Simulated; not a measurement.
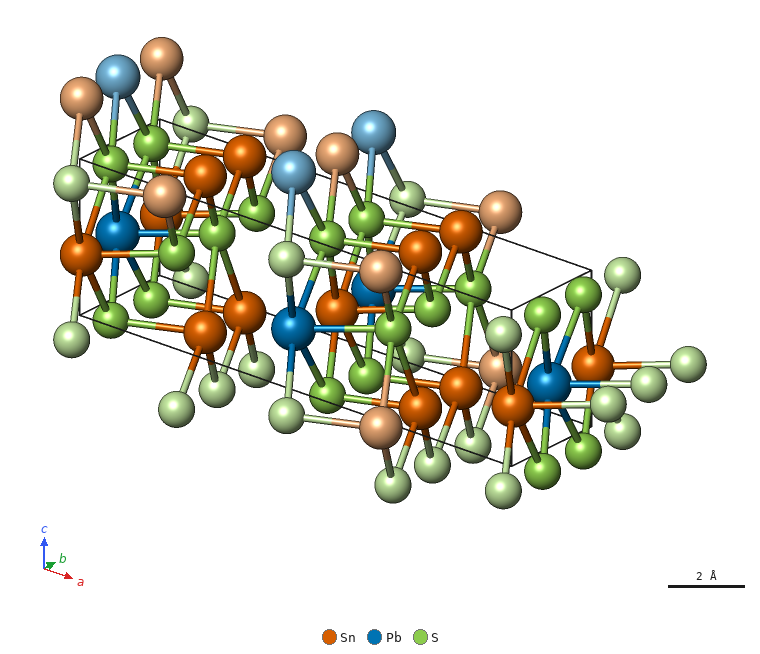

*The input geometry (ball-and-stick view of the cell 2 times as large as that of the calculation, set on its symmetry axes, seen slightly off an axis; neighbours outside the cell are drawn fainter).*

## Geometry relaxation, with input and output: Sn₃PbS₄ (part 1 of 3)

- system: Sn₃PbS₄ (Cm, 8 atoms in the cell)
- method: DFT PBE, scalar-relativistic, plane waves, PAW, no spin polarisation

The structure was made by a generator, so it may or may not be a known phase.

Output:
```
Engine: dft, x86_64-unknown-linux-gnu
Pseudopotentials: kind: paw
Pseudopotential: Sn, paw, valence charge 14, recommended cutoff 420 eV (normal), Sn.paw
Pseudopotential: Pb, paw, valence charge 14, recommended cutoff 420 eV (normal), Pb.paw
Pseudopotential: S, paw, valence charge 6, recommended cutoff 420 eV (normal), S.paw
Functional definition: PBE
  parameter kappa = 0.804
  parameter beta = 0.06672455060314922
  exchange = pbe_x(kappa = kappa, mu = beta*pi^2/3)
  correlation = pbe_c(beta = beta)
Crystal: 8 atoms, lattice volume = 207.104 Å³
Basis set: ecut = 420 eV, 4043 PW (Γ), exchange–correlation on 100×100×60 points (8 copies of the dense FFT grid, shifted against one another)
Bands: 48, of which v1, the nominal top of the filled ones, is band 40 counted from 1 (39 counted from 0)
Symmetry: 2 space group operations
Space group: Cm (ITA 8), of the structure as read, at distance tolerance 5.9e-5 Å
k-points: 44 of 128 (time reversal used)
Non-local potential: Sn, projectors of the file, l = 0: 2, l = 1: 2, l = 2: 2, l = 3: 2
Non-local potential: Pb, projectors of the file, l = 0: 2, l = 1: 2, l = 2: 2, l = 3: 2
Non-local potential: S, projectors of the file, l = 0: 2, l = 1: 2, l = 2: 2
PAW form: soft (Blöchl's): semilocal exchange-correlation on the pseudo side does not see the compensation charge
PAW one-centre angular grid: Sn, 590 points (default); XC on 64 Gauss nodes
PAW one-centre angular grid: Pb, 590 points (default); XC on 64 Gauss nodes
PAW one-centre angular grid: S, 110 points (default); XC on 64 Gauss nodes
Initial density: superposition of atomic densities (neutral atoms: chi_scale 0, normalization atom), corrected by the library's trained network
Initial wavefunctions: pseudopotential atomic-orbital guess
Functional: x = pbe(κ = 0.804, μ = 0.2195149727645171), c = pbe(β = 0.06672455060314922)
SCF iter   1: F=—  HF=-33590.976218 eV  |F-HF|=—  |Δ(HF+E_count)|=         —  Δρ=1.26e-3  dr2=4.88e-3  ethr=1.77e-3  ⟨swp⟩=4.8  Hψ=7257  notcnv=0  defer=254
preconditioner: auto → Resta (q_TF=auto, 2.328 Å⁻¹)  ε∞=3.2  [insulator: Δε(μ)=0.644 eV  Ē_g=15.537 eV  n_scr=46 (ndim 8)  ℏωp=23.1 eV  f_vac=0.000  ε∞_Penn≈3.2]
SCF iter   2: F=—  HF=-33590.973268 eV  |F-HF|=—  |Δ(HF+E_count)|=   2.95e-3  Δρ=6.58e-4  dr2=7.86e-4  ethr=6.10e-6  ⟨swp⟩=2.2  Hψ=4323  notcnv=0  defer=264
SCF iter   3: F=—  HF=-33590.973579 eV  |F-HF|=—  |Δ(HF+E_count)|=   3.11e-4  Δρ=2.87e-4  dr2=1.39e-4  ethr=9.83e-7  ⟨swp⟩=2.2  Hψ=3703  notcnv=0  defer=264
SCF iter   4: F=—  HF=-33590.973711 eV  |F-HF|=—  |Δ(HF+E_count)|=   1.32e-4  Δρ=7.17e-5  dr2=1.17e-5  ethr=1.74e-7  ⟨swp⟩=2.0  Hψ=2833  notcnv=0  defer=185
SCF iter   5: F=—  HF=-33590.973868 eV  |F-HF|=—  |Δ(HF+E_count)|=   1.57e-4  Δρ=1.77e-5  dr2=1.02e-6  ethr=1.46e-8  ⟨swp⟩=2.0  Hψ=2821  notcnv=0  defer=116
SCF iter   6: F=—  HF=-33590.973869 eV  |F-HF|=—  |Δ(HF+E_count)|=   5.02e-7  Δρ=5.96e-6  dr2=1.13e-7  ethr=1.27e-9  ⟨swp⟩=2.0  Hψ=2722  notcnv=0  defer=116
SCF iter   7: F=-33590.973869 eV  HF=-33590.973869 eV  |F-HF|=1.05e-8  |Δ(HF+E_count)|=   5.03e-8  Δρ=2.13e-6  dr2=2.01e-8  ethr=1.25e-10  ⟨swp⟩=13.2  Hψ=11431  notcnv=0
SCF 1 converged in 7 iterations: F = -33590.973869 eV  dr2 = 2.01e-8
  greatest PAW one-centre occupation: 0.992 electrons in one spin orbital (limit 2), on the Sn atom at site 1 (counted from 0), in its partial waves of l = 2
relax step   1: F+E_penalty+E_count = -33590.97386901 eV  Δ(F+E_penalty+E_count) = +0.000e0 eV  max|allowed force component| = 7.817e-3 eV/Å  Δτ_max = 0.0000 Å  P = -0.001 GPa  Ω = 207.104 Å³  (7 SCF iters, dr2 threshold 1.00e-7 eV, accepted)
Crystal: 8 atoms, lattice volume = 207.148 Å³
Initial density: handed on by an earlier stage of this run
Initial wavefunctions: those handed on with the density
iter 1 solved again at ethr=2.28e-8 eV; its pass at ethr=3.10e-3 eV (dr2=1.82e-5 eV) is discarded
SCF iter   1: F=—  HF=-33590.973755 eV  |F-HF|=—  |Δ(HF+E_count)|=         —  Δρ=1.00e-4  dr2=2.00e-5  ethr=2.28e-8  ⟨swp⟩=3.9  Hψ=8914  notcnv=0  defer=230
preconditioner: auto → Resta (q_TF=auto, 2.328 Å⁻¹)  ε∞=3.2  [insulator: Δε(μ)=0.654 eV  Ē_g=15.540 eV  n_scr=46 (ndim 8)  ℏωp=23.1 eV  f_vac=0.000  ε∞_Penn≈3.2]
SCF iter   2: F=—  HF=-33590.973787 eV  |F-HF|=—  |Δ(HF+E_count)|=   3.19e-5  Δρ=5.41e-5  dr2=5.64e-6  ethr=2.28e-8  ⟨swp⟩=2.0  Hψ=3685  notcnv=0  defer=99
SCF iter   3: F=—  HF=-33590.973900 eV  |F-HF|=—  |Δ(HF+E_count)|=   1.13e-4  Δρ=1.03e-5  dr2=3.37e-7  ethr=7.05e-9  ⟨swp⟩=2.1  Hψ=2575  notcnv=0  defer=99
SCF iter   4: F=—  HF=-33590.973900 eV  |F-HF|=—  |Δ(HF+E_count)|=   7.23e-9  Δρ=3.31e-6  dr2=4.51e-8  ethr=4.22e-10  ⟨swp⟩=2.0  Hψ=3685  notcnv=0  defer=99
SCF iter   5: F=-33590.973900 eV  HF=-33590.973900 eV  |F-HF|=7.93e-10  |Δ(HF+E_count)|=  9.75e-10  Δρ=1.26e-6  dr2=3.59e-9  ethr=4.77e-12  ⟨swp⟩=10.2  Hψ=12807  notcnv=0
SCF 2 converged in 5 iterations: F = -33590.973900 eV  dr2 = 3.59e-9
relax step   2: F+E_penalty+E_count = -33590.97390043 eV  Δ(F+E_penalty+E_count) = -3.142e-5 eV  max|allowed force component| = 8.515e-3 eV/Å  Δτ_max = 0.0027 Å  P = +0.004 GPa  Ω = 207.148 Å³  energy of the carried Pulay correction = -6.737e-6 eV  (5 SCF iters, dr2 threshold 3.82e-9 eV, accepted)
Crystal: 8 atoms, lattice volume = 207.219 Å³
iter 1 solved again at ethr=2.57e-8 eV; its pass at ethr=3.10e-3 eV (dr2=2.06e-5 eV) is discarded
SCF iter   1: F=—  HF=-33590.973782 eV  |F-HF|=—  |Δ(HF+E_count)|=         —  Δρ=9.44e-5  dr2=2.24e-5  ethr=2.57e-8  ⟨swp⟩=3.0  Hψ=8141  notcnv=0  defer=221
preconditioner: auto → Resta (q_TF=auto, 2.328 Å⁻¹)  ε∞=3.2  [insulator: Δε(μ)=0.653 eV  Ē_g=15.539 eV  n_scr=46 (ndim 8)  ℏωp=23.1 eV  f_vac=0.000  ε∞_Penn≈3.2]
SCF iter   2: F=—  HF=-33590.973814 eV  |F-HF|=—  |Δ(HF+E_count)|=   3.15e-5  Δρ=5.28e-5  dr2=5.44e-6  ethr=2.57e-8  ⟨swp⟩=2.1  Hψ=2930  notcnv=0  defer=99
SCF iter   3: F=—  HF=-33590.973929 eV  |F-HF|=—  |Δ(HF+E_count)|=   1.16e-4  Δρ=1.36e-5  dr2=7.13e-7  ethr=6.81e-9  ⟨swp⟩=2.2  Hψ=2651  notcnv=0  defer=100
SCF iter   4: F=—  HF=-33590.973929 eV  |F-HF|=—  |Δ(HF+E_count)|=   1.59e-8  Δρ=4.32e-6  dr2=7.02e-8  ethr=8.91e-10  ⟨swp⟩=2.1  Hψ=2635  notcnv=0  defer=100
SCF iter   5: F=-33590.973929 eV  HF=-33590.973929 eV  |F-HF|=2.01e-9  |Δ(HF+E_count)|=   4.98e-9  Δρ=1.32e-6  dr2=3.66e-9  ethr=5.66e-12  ⟨swp⟩=10.3  Hψ=13534  notcnv=0
SCF 3 converged in 5 iterations: F = -33590.973929 eV  dr2 = 3.66e-9
relax step   3: F+E_penalty+E_count = -33590.97392933 eV  Δ(F+E_penalty+E_count) = -2.890e-5 eV  max|allowed force component| = 9.909e-3 eV/Å  Δτ_max = 0.0024 Å  P = -0.006 GPa  Ω = 207.219 Å³  energy of the carried Pulay correction = -1.757e-5 eV  (5 SCF iters, dr2 threshold 4.53e-9 eV, accepted)
Crystal: 8 atoms, lattice volume = 207.364 Å³
Basis set: ecut = 420 eV, 4047 PW (Γ), exchange–correlation on 100×100×60 points (8 copies of the dense FFT grid, shifted against one another)
iter 1 solved again at ethr=9.88e-8 eV; its pass at ethr=3.10e-3 eV (dr2=7.91e-5 eV) is discarded
SCF iter   1: F=—  HF=-33590.973878 eV  |F-HF|=—  |Δ(HF+E_count)|=         —  Δρ=2.04e-4  dr2=8.71e-5  ethr=9.88e-8  ⟨swp⟩=3.0  Hψ=8388  notcnv=0  defer=264
preconditioner: auto → Resta (q_TF=auto, 2.328 Å⁻¹)  ε∞=3.2  [insulator: Δε(μ)=0.652 eV  Ē_g=15.538 eV  n_scr=46 (ndim 8)  ℏωp=23.1 eV  f_vac=0.000  ε∞_Penn≈3.2]
SCF iter   2: F=—  HF=-33590.973901 eV  |F-HF|=—  |Δ(HF+E_count)|=   2.31e-5  Δρ=1.12e-4  dr2=2.26e-5  ethr=9.88e-8  ⟨swp⟩=2.1  Hψ=2489  notcnv=0  defer=138
SCF iter   3: F=—  HF=-33590.973899 eV  |F-HF|=—  |Δ(HF+E_count)|=   2.01e-6  Δρ=2.47e-5  dr2=1.81e-6  ethr=2.83e-8  ⟨swp⟩=2.0  Hψ=3038  notcnv=0  defer=106
SCF iter   4: F=—  HF=-33590.974021 eV  |F-HF|=—  |Δ(HF+E_count)|=   1.22e-4  Δρ=7.80e-6  dr2=2.86e-7  ethr=2.26e-9  ⟨swp⟩=2.8  Hψ=3914  notcnv=0  defer=100
SCF iter   5: F=—  HF=-33590.974021 eV  |F-HF|=—  |Δ(HF+E_count)|=   6.37e-9  Δρ=2.48e-6  dr2=1.48e-8  ethr=3.57e-10  ⟨swp⟩=2.0  Hψ=2489  notcnv=0  defer=100
SCF iter   6: F=-33590.974021 eV  HF=-33590.974021 eV  |F-HF|=2.91e-10  |Δ(HF+E_count)|=   8.99e-9  Δρ=9.05e-7  dr2=2.31e-9  ethr=7.67e-12  ⟨swp⟩=12.2  Hψ=12300  notcnv=0
SCF 4 converged in 6 iterations: F = -33590.974021 eV  dr2 = 2.31e-9
relax step   4: F+E_penalty+E_count = -33590.97402096 eV  Δ(F+E_penalty+E_count) = -9.163e-5 eV  max|allowed force component| = 1.157e-2 eV/Å  Δτ_max = 0.0056 Å  P = -0.010 GPa  Ω = 207.364 Å³  energy of the carried Pulay correction = -3.979e-5 eV  (6 SCF iters, dr2 threshold 6.14e-9 eV, accepted)
Crystal: 8 atoms, lattice volume = 207.908 Å³
Basis set: ecut = 420 eV, 4063 PW (Γ), exchange–correlation on 100×100×60 points (8 copies of the dense FFT grid, shifted against one another)
iter 1 solved again at ethr=1.44e-6 eV; its pass at ethr=3.10e-3 eV (dr2=1.15e-3 eV) is discarded
SCF iter   1: F=—  HF=-33590.974146 eV  |F-HF|=—  |Δ(HF+E_count)|=         —  Δρ=7.84e-4  dr2=1.29e-3  ethr=1.44e-6  ⟨swp⟩=3.0  Hψ=8550  notcnv=0  defer=264
preconditioner: auto → Resta (q_TF=auto, 2.327 Å⁻¹)  ε∞=3.2  [insulator: Δε(μ)=0.648 eV  Ē_g=15.541 eV  n_scr=46 (ndim 8)  ℏωp=23.0 eV  f_vac=0.000  ε∞_Penn≈3.2]
SCF iter   2: F=—  HF=-33590.973983 eV  |F-HF|=—  |Δ(HF+E_count)|=   1.63e-4  Δρ=4.28e-4  dr2=3.29e-4  ethr=1.44e-6  ⟨swp⟩=2.1  Hψ=2681  notcnv=0  defer=261
SCF iter   3: F=—  HF=-33590.973994 eV  |F-HF|=—  |Δ(HF+E_count)|=   1.05e-5  Δρ=9.45e-5  dr2=2.48e-5  ethr=4.12e-7  ⟨swp⟩=2.0  Hψ=3038  notcnv=0  defer=227
SCF iter   4: F=—  HF=-33590.974026 eV  |F-HF|=—  |Δ(HF+E_count)|=   3.26e-5  Δρ=2.96e-5  dr2=4.13e-6  ethr=3.10e-8  ⟨swp⟩=2.9  Hψ=4036  notcnv=0  defer=151
SCF iter   5: F=—  HF=-33590.974144 eV  |F-HF|=—  |Δ(HF+E_count)|=   1.18e-4  Δρ=9.72e-6  dr2=2.34e-7  ethr=5.17e-9  ⟨swp⟩=2.0  Hψ=2487  notcnv=0  defer=118
SCF iter   6: F=—  HF=-33590.974144 eV  |F-HF|=—  |Δ(HF+E_count)|=   1.30e-7  Δρ=3.42e-6  dr2=3.09e-8  ethr=2.93e-10  ⟨swp⟩=2.5  Hψ=3418  notcnv=0  defer=118
SCF iter   7: F=-33590.974144 eV  HF=-33590.974144 eV  |F-HF|=9.39e-10  |Δ(HF+E_count)|=   1.85e-8  Δρ=7.60e-7  dr2=1.36e-9  ethr=1.05e-11  ⟨swp⟩=13.8  Hψ=12497  notcnv=0
SCF 5 converged in 7 iterations: F = -33590.974144 eV  dr2 = 1.36e-9
relax step   5: F+E_penalty+E_count = -33590.97414418 eV  Δ(F+E_penalty+E_count) = -1.232e-4 eV  max|allowed force component| = 1.932e-2 eV/Å  Δτ_max = 0.0237 Å  P = +0.041 GPa  Ω = 207.908 Å³  energy of the carried Pulay correction = -1.227e-4 eV  (7 SCF iters, dr2 threshold 8.37e-9 eV, accepted)
Crystal: 8 atoms, lattice volume = 208.167 Å³
Basis set: ecut = 420 eV, 4067 PW (Γ), exchange–correlation on 100×100×60 points (8 copies of the dense FFT grid, shifted against one another)
iter 1 solved again at ethr=1.41e-7 eV; its pass at ethr=3.10e-3 eV (dr2=1.13e-4 eV) is discarded
SCF iter   1: F=—  HF=-33590.974067 eV  |F-HF|=—  |Δ(HF+E_count)|=         —  Δρ=2.39e-4  dr2=1.09e-4  ethr=1.41e-7  ⟨swp⟩=3.1  Hψ=8441  notcnv=0  defer=264
preconditioner: auto → Resta (q_TF=auto, 2.326 Å⁻¹)  ε∞=3.2  [insulator: Δε(μ)=0.642 eV  Ē_g=15.533 eV  n_scr=46 (ndim 8)  ℏωp=23.0 eV  f_vac=0.000  ε∞_Penn≈3.2]
SCF iter   2: F=—  HF=-33590.974053 eV  |F-HF|=—  |Δ(HF+E_count)|=   1.41e-5  Δρ=1.28e-4  dr2=2.64e-5  ethr=1.37e-7  ⟨swp⟩=2.4  Hψ=3788  notcnv=0  defer=248
SCF iter   3: F=—  HF=-33590.974075 eV  |F-HF|=—  |Δ(HF+E_count)|=   2.22e-5  Δρ=3.12e-5  dr2=3.23e-6  ethr=3.30e-8  ⟨swp⟩=3.0  Hψ=3110  notcnv=0  defer=113
SCF iter   4: F=—  HF=-33590.974192 eV  |F-HF|=—  |Δ(HF+E_count)|=   1.17e-4  Δρ=1.07e-5  dr2=4.62e-7  ethr=4.03e-9  ⟨swp⟩=2.0  Hψ=2555  notcnv=0  defer=101
SCF iter   5: F=-33590.974192 eV  HF=-33590.974192 eV  |F-HF|=1.48e-8  |Δ(HF+E_count)|=   1.71e-8  Δρ=3.02e-6  dr2=1.83e-8  ethr=2.92e-11  ⟨swp⟩=11.1  Hψ=13665  notcnv=0
SCF 6 converged in 5 iterations: F = -33590.974192 eV  dr2 = 1.83e-8
relax step   6: F+E_penalty+E_count = -33590.97419194 eV  Δ(F+E_penalty+E_count) = -4.776e-5 eV  max|allowed force component| = 1.480e-2 eV/Å  Δτ_max = 0.0095 Å  P = -0.037 GPa  Ω = 208.167 Å³  energy of the carried Pulay correction = -1.621e-4 eV  (5 SCF iters, dr2 threshold 2.33e-8 eV, accepted)
Crystal: 8 atoms, lattice volume = 208.755 Å³
Basis set: ecut = 420 eV, 4075 PW (Γ), exchange–correlation on 100×100×60 points (8 copies of the dense FFT grid, shifted against one another)
iter 1 solved again at ethr=6.32e-7 eV; its pass at ethr=3.10e-3 eV (dr2=5.06e-4 eV) is discarded
SCF iter   1: F=—  HF=-33590.974171 eV  |F-HF|=—  |Δ(HF+E_count)|=         —  Δρ=5.13e-4  dr2=4.16e-4  ethr=6.32e-7  ⟨swp⟩=3.1  Hψ=8677  notcnv=0  defer=264
preconditioner: auto → Resta (q_TF=auto, 2.325 Å⁻¹)  ε∞=3.2  [insulator: Δε(μ)=0.646 eV  Ē_g=15.530 eV  n_scr=46 (ndim 8)  ℏωp=23.0 eV  f_vac=0.000  ε∞_Penn≈3.2]
SCF iter   2: F=—  HF=-33590.974119 eV  |F-HF|=—  |Δ(HF+E_count)|=   5.20e-5  Δρ=2.55e-4  dr2=9.20e-5  ethr=5.20e-7  ⟨swp⟩=2.4  Hψ=3442  notcnv=0  defer=252
SCF iter   3: F=—  HF=-33590.974172 eV  |F-HF|=—  |Δ(HF+E_count)|=   5.29e-5  Δρ=5.87e-5  dr2=6.69e-6  ethr=1.15e-7  ⟨swp⟩=2.5  Hψ=3569  notcnv=0  defer=223
SCF iter   4: F=—  HF=-33590.974294 eV  |F-HF|=—  |Δ(HF+E_count)|=   1.22e-4  Δρ=1.07e-5  dr2=2.92e-7  ethr=8.37e-9  ⟨swp⟩=2.0  Hψ=2706  notcnv=0  defer=131
SCF iter   5: F=—  HF=-33590.974294 eV  |F-HF|=—  |Δ(HF+E_count)|=   1.60e-7  Δρ=3.80e-6  dr2=5.23e-8  ethr=3.65e-10  ⟨swp⟩=2.0  Hψ=3715  notcnv=0  defer=130
SCF iter   6: F=-33590.974294 eV  HF=-33590.974294 eV  |F-HF|=2.36e-9  |Δ(HF+E_count)|=   5.14e-9  Δρ=1.41e-6  dr2=8.23e-9  ethr=1.71e-11  ⟨swp⟩=13.7  Hψ=12025  notcnv=0
SCF 7 converged in 6 iterations: F = -33590.974294 eV  dr2 = 8.23e-9
relax step   7: F+E_penalty+E_count = -33590.97429373 eV  Δ(F+E_penalty+E_count) = -1.018e-4 eV  max|allowed force component| = 2.258e-2 eV/Å  Δτ_max = 0.0243 Å  P = -0.097 GPa  Ω = 208.755 Å³  energy of the carried Pulay correction = -2.514e-4 eV  (6 SCF iters, dr2 threshold 1.37e-8 eV, accepted)
Crystal: 8 atoms, lattice volume = 208.399 Å³
iter 1 solved again at ethr=6.67e-7 eV; its pass at ethr=3.10e-3 eV (dr2=5.34e-4 eV) is discarded
```

The PBE cell relaxation behind this (8 atoms in its input) needed 7.5 min of wall time on one thread of Intel Xeon Platinum 8259CL (Skylake/Cascade Lake), with a peak memory of 0.72 GiB. Command: `dft run input.yaml --threads 1 --pin off --max-ram 2560MiB --backend cpu --events-out ev --progress --plain --runs-dir out`. The host was shared with other jobs. The program was a development build.
